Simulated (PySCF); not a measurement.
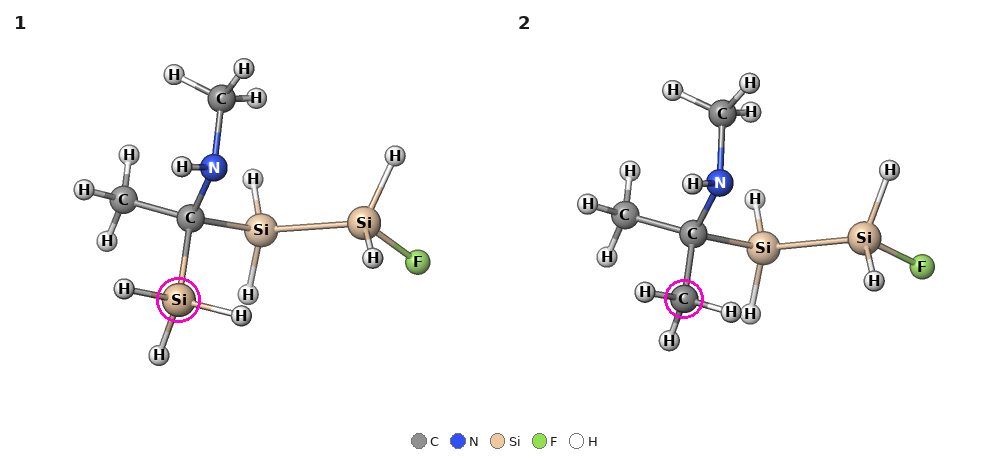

2 molecules with one skeleton, seen from the same side and at one scale; the atom that differs is circled. Charge 0, singlet. Computed geometries: GFN2-xTB optimisations, one conformation each. Properties computed with PySCF 2.14.0.

One atom differs, called X below: Si in panel 1, C in panel 2. Their formulas are C3H14FNSi3 (`CN[C@](C)([SiH3])[SiH2][SiH2]F`), C4H14FNSi2 (`CNC(C)(C)[SiH2][SiH2]F`).

In which is the dipole moment larger (PBE0/pcSseg-1)?

In panel 2 (X = C).

In which is the mean length of X–H larger (GFN2-xTB)?

In panel 1 (X = Si).

Give the values. With GFN2-xTB: length of X–C (Å), mean length of X–H (Å), mean angle H–X–H (°). With PBE0/pcSseg-1: dipole moment (D), HOMO energy (Kohn–Sham orbital) (eV), HOMO–LUMO gap (eV), Hirshfeld charge of X (e), GIAO shielding of the C bonded to X (ppm).

```csv
quantity,1 (Si),2 (C),2 − 1
length of X–C (Å),1.918,1.529,−0.389
mean length of X–H (Å),1.464,1.089,−0.375
mean angle H–X–H (°),109.7,108.3,−1.4
dipole moment (D),3.57,3.70,+0.13
HOMO energy (Kohn–Sham orbital) (eV),−6.83,−6.70,+0.13
HOMO–LUMO gap (eV),6.21,6.29,+0.08
Hirshfeld charge of X (e),0.30,−0.12,−0.42
GIAO shielding of the C bonded to X (ppm),148.4,138.1,−10.3
```

The geometry is semi-empirical. Around Si such bond lengths and angles can be off by a tenth of an ångström or more and by several degrees, and values that hang on the shape move with them.

Of two timed runs behind this (PBE0/pcSseg-1 NMR shielding; inputs of 22 atoms), the shorter took 49 s of wall time and the longer 56 s, on one thread of Arm Neoverse V1. The hosts were shared, so the times are rough.
